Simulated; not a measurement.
C2H5OSi: several calculations on one system

### Relaxation

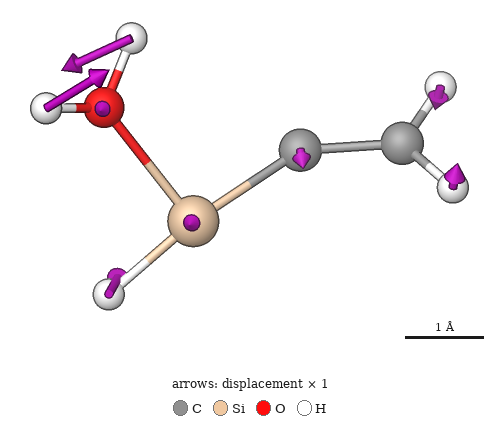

A relaxation of C$_{2}$H$_{5}$OSi (charge +1). The starting structure is drawn; purple arrows show the displacements, at their true length. The two geometries are superimposed by the best rigid fit.

The picture is a ball-and-stick view, seen at a tilt.

The run was meant to prepare an end point of a later path (torsion) calculation, from a guessed geometry; whether the relaxed structure still is that end point isn't judged here.

Theory: RKS BLYP-D4/def2-SVP.

Input
```yaml
crystal:
  periodic: [false, false, false]
  atoms:
    - { symbol: C, position_ang: [-0.60754, 1.73169, -1.08289] }
    - { symbol: C, position_ang: [-0.46297, 0.49696, -0.63416] }
    - { symbol: Si, position_ang: [0.68854, -0.80597, -0.39878] }
    - { symbol: O, position_ang: [0.16889, -1.33089, 1.38064] }
    - { symbol: H, position_ang: [0.18965, 2.399, -1.38365] }
    - { symbol: H, position_ang: [-1.60281, 2.15406, -1.13278] }
    - { symbol: H, position_ang: [1.46134, -2.01681, -0.58649] }
    - { symbol: H, position_ang: [0.70428, -1.80728, 2.03402] }
    - { symbol: H, position_ang: [-0.53939, -0.82076, 1.80409] }
total_charge: 1
basis:
  gaussian: { orbitals: def2-SVP }
hamiltonian:
  xc: blyp
  dispersion: d4
relax:
  f_tol: 0.015
  max_steps: 40
```

Launched with:
```bash
dft run input.yaml --threads 1 --pin off --max-ram 2048MiB --backend cpu --events-out ev --progress --plain --runs-dir out
```

### Atoms of which element are displaced furthest, and by how much?

Hydrogen: up to 1.06 Å, against 0.31 Å for carbon.

### Describe the change and its energy.

The largest moves after the best rigid fit, 1.06 Å, are those of H8 and H9. Largest moves by element: H 1.06 Å, C 0.31 Å, Si 0.26 Å, O 0.24 Å. Near-neighbour distances that change, for instance: Si3–H7 1.449 → 1.490 Å, C1–H5 1.082 → 1.108 Å, O4–H9 0.970 → 0.986 Å, O4–H8 0.970 → 0.984 Å. Bond angles that change, for instance: C2–Si3–H7 162.4° → 114.3°, C1–C2–Si3 144.2° → 157.4°, Si3–O4–H9 117.2° → 124.3°. The energy falls by 16.4 kcal/mol in 31 accepted moves (38 points after the start). Largest force component: 1.9 eV/Å at the start, 0.013 eV/Å at the end. The line search rejected the trial steps at points 7, 16, 21, 25, 26, 30, 37 of the run, counted from 0.

### Relaxation

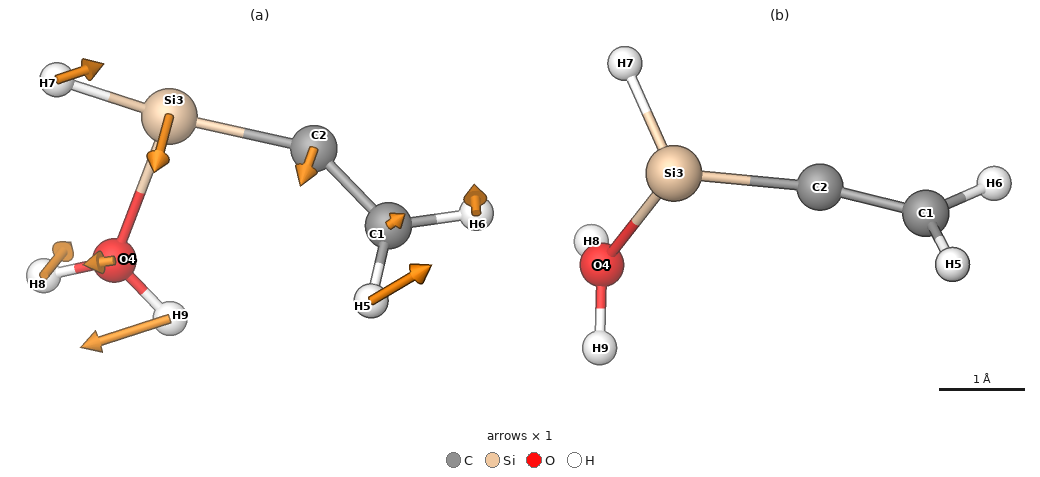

The structure of C2H5OSi (charge +1) before (left) and after (right) a relaxation, at one scale. The orange arrows give the displacements, at their true length.

Style: ball-and-stick. Shown at a tilt.

The run was meant to prepare an end point of a later path (torsion) calculation, from a guessed geometry; whether the relaxed structure still is that end point isn't judged here.

Level of theory: RKS BLYP-D4/def2-SVP.

Input
```yaml
crystal:
  periodic: [false, false, false]
  atoms:
    - { symbol: C, position_ang: [-0.60754, 1.73169, -1.08289] }
    - { symbol: C, position_ang: [-0.46297, 0.49696, -0.63416] }
    - { symbol: Si, position_ang: [0.68854, -0.80597, -0.39878] }
    - { symbol: O, position_ang: [1.58546, -0.70793, -2.10108] }
    - { symbol: H, position_ang: [0.18965, 2.399, -1.38365] }
    - { symbol: H, position_ang: [-1.60281, 2.15406, -1.13278] }
    - { symbol: H, position_ang: [1.72834, -1.64608, 0.15944] }
    - { symbol: H, position_ang: [2.09051, -1.40879, -2.54179] }
    - { symbol: H, position_ang: [1.2611, -0.04963, -2.73561] }
total_charge: 1
basis:
  gaussian: { orbitals: def2-SVP }
hamiltonian:
  xc: blyp
  dispersion: d4
relax:
  f_tol: 0.015
  max_steps: 40
output:
  orbitals: {}
```

Command:
```bash
dft run input.yaml --threads 1 --pin off --max-ram 2048MiB --backend cpu --events-out ev --progress --plain --runs-dir out
```

Summarise the run.

Answer. After 19 accepted moves (24 points after the start) the energy has fallen by 31.6 kcal/mol. Largest force component: 2.8 eV/Å at the start, 0.0095 eV/Å at the end. The line search rejected the trial steps at points 9, 15, 17, 20, 22 of the run, counted from 0. The largest move after the best rigid fit is that of H9, 1.13 Å. By element the largest moves are H 1.13 Å, Si 0.90 Å, C 0.53 Å, O 0.42 Å. Among the contacts that change: Si3–H7 1.449 → 1.490 Å, C1–H5 1.082 → 1.108 Å, O4–H8 0.970 → 0.986 Å, O4–H9 0.970 → 0.984 Å. Bond angles that change, for instance: C2–Si3–H7 162.4° → 114.4°, C1–C2–Si3 144.2° → 157.3°, C2–Si3–O4 98.6° → 105.3°.

### Path

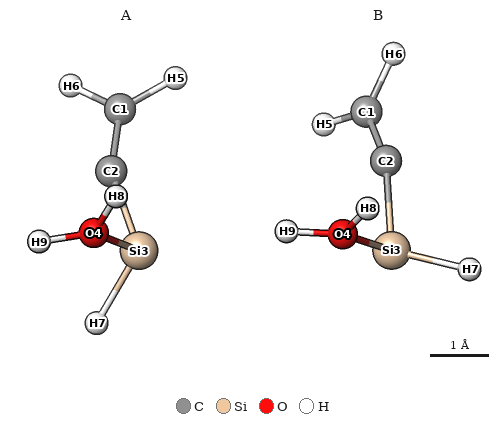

The two relaxed end points of a path for C₂H₅OSi (charge +1). A ball-and-stick model, seen from a free direction.

Computed with RKS BLYP-D4/def2-SVP.

Settings: 7 movable images; climbing image; force threshold 0.05 eV/Å; iteration limit 60.

Start:
```xyz
9

C    -0.5046    1.7580   -1.0679
C    -0.1696    0.5332   -0.7218
Si    0.8965   -0.8004   -0.2813
O     0.3608   -1.3209    1.4920
H     0.1958    2.6160   -1.0384
H    -1.5344    1.9759   -1.4186
H     0.5691   -2.0926   -0.9479
H     0.6245   -0.8080    2.2891
H    -0.4382   -1.8612    1.6948
```

End:
```xyz
9

C    -0.5088    1.7554   -1.0678
C    -0.0075    0.6005   -0.6839
Si    0.0638   -1.1467   -0.4565
O     0.1544   -1.4061    1.4479
H    -1.5533    1.8878   -1.4123
H     0.1260    2.6653   -1.0635
H     1.3869   -1.7543   -0.7747
H     0.9738   -1.2925    1.9839
H    -0.6353   -1.3093    2.0270
```

Question: Predict the minimum-energy path and its barrier.

Answer: The two ends have the same energy, and the highest point, image 4, lies 28.4 kcal/mol above the start. The motion is an edge inversion through a T-shaped arrangement: the angle C2–Si3–H7 opens from 114° to 178° on the way. No bond forms or breaks between the ends. Bond angles that change up to the highest image, for instance: C2–Si3–H7 114.3° → 177.5°, C1–C2–Si3 157.4° → 134.6°. The band converged in 18 iterations, with a climbing image at the top. At the top, the vibrational analysis gives one imaginary mode (703i cm⁻¹), as a transition state must have.

Energies of the converged images:

| image | path (Å) | E (kcal/mol) |
| --- | --- | --- |
| 0 | 0.00 | 0.0 |
| 1 | 1.04 | 0.5 |
| 2 | 2.07 | 1.1 |
| 3 | 3.11 | 11.2 |
| 4 | 4.14 | 28.4 |
| 5 | 4.94 | 16.1 |
| 6 | 5.74 | 3.3 |
| 7 | 6.54 | 0.6 |
| 8 | 7.34 | 0.0 |

The geometry at the top of the path:

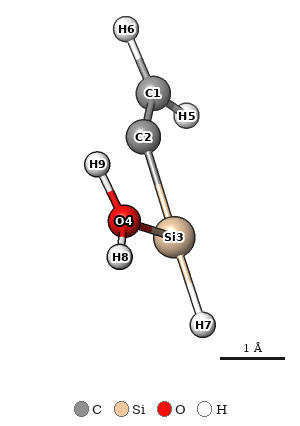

Wall times: BLYP-D4/def2-SVP vibrational analysis, 27 s; BLYP-D4/def2-SVP relaxation (2 runs, 9 atoms), 22 to 34 s each; BLYP-D4/def2-SVP path search (9 atoms), 1.7 min. They ran on one thread of AMD EPYC 9R45 (Zen 5). The times give a sense of scale, and aren't a controlled comparison. The hosts were shared, and the program was a development build.
